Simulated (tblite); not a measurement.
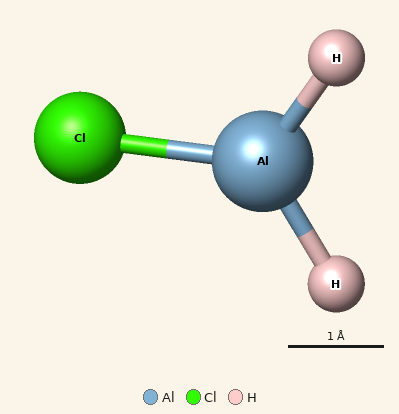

**Figure 1.** The input geometry (ball-and-stick view, seen at a tilt). Sticks mark near contacts.

Run report: AlH2Cl, frequency calculation

The run: frequency calculation of AlH2Cl, SMILES [AlH2][Cl]. Method and program: GFN2-xTB harmonic vibrations, gas phase (tblite 0.8.0).

## What the program printed
```
mode    cm-1     km/mol
  1     399.4     64.18
  2     576.7      6.11
  3     615.3    114.02
  4     812.3    511.12
  5    1827.9    365.87
  6    1836.0     96.67
ZPE 36.292  H(298)-E 48.078  G(298)-E -27.283 kJ/mol  S 252.76 J/(mol K)
```

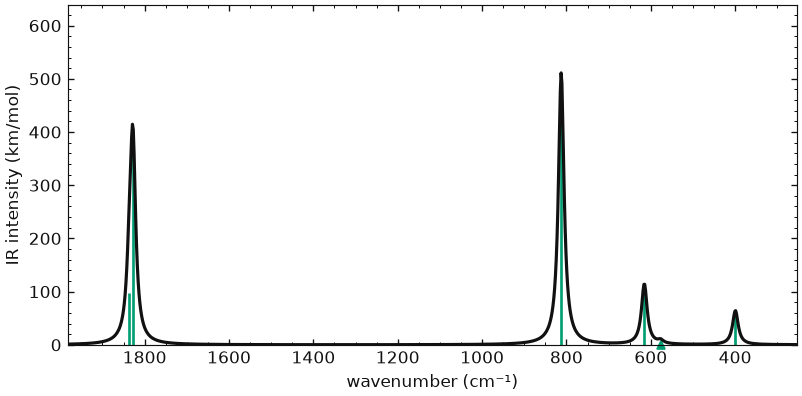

**Figure 2.** Harmonic infrared spectrum, unscaled: sticks (degenerate modes added up, dark ones marked on the axis) with a Lorentzian envelope of 16 cm⁻¹ full width, scaled to the tallest stick. 6 modes from 399 to 1836 cm⁻¹, none imaginary. The strongest line is at 812 cm⁻¹ (511 km/mol). All modes, in cm⁻¹ (km/mol): 399 (64), 577 (6.1), 615 (114), 812 (511), 1828 (366), 1836 (97).

This output came from the following input.

## The input
```
{"job": {"kind": "ir", "xc": "GFN2-xTB", "basis": "xTB"}, "charge": 0, "multiplicity": 1}
Al    -0.089918     0.009737    -0.214640
Cl     1.891058    -0.155689    -0.538075
H     -0.876616     1.269295    -0.611952
H     -0.904056    -1.113798     0.447319
```

The first line tells a small driver script what to run in tblite; the rest is the geometry in Å.

Launch command:
```bash
OMP_NUM_THREADS=1 python <driver script> task.json out
```

## Results in brief

- outcome: converged
- total energy: −182.6266 eV
- zero-point energy: 8.6740 kcal/mol
- hardware: 1 CPU thread, shared host
- peak memory: 0.19 GiB

Cost: the GFN2-xTB harmonic vibrations run behind this (4 atoms in its input) took 0.23 s of wall time on one thread of Intel Xeon Platinum 8488C. The machine was shared with other jobs.
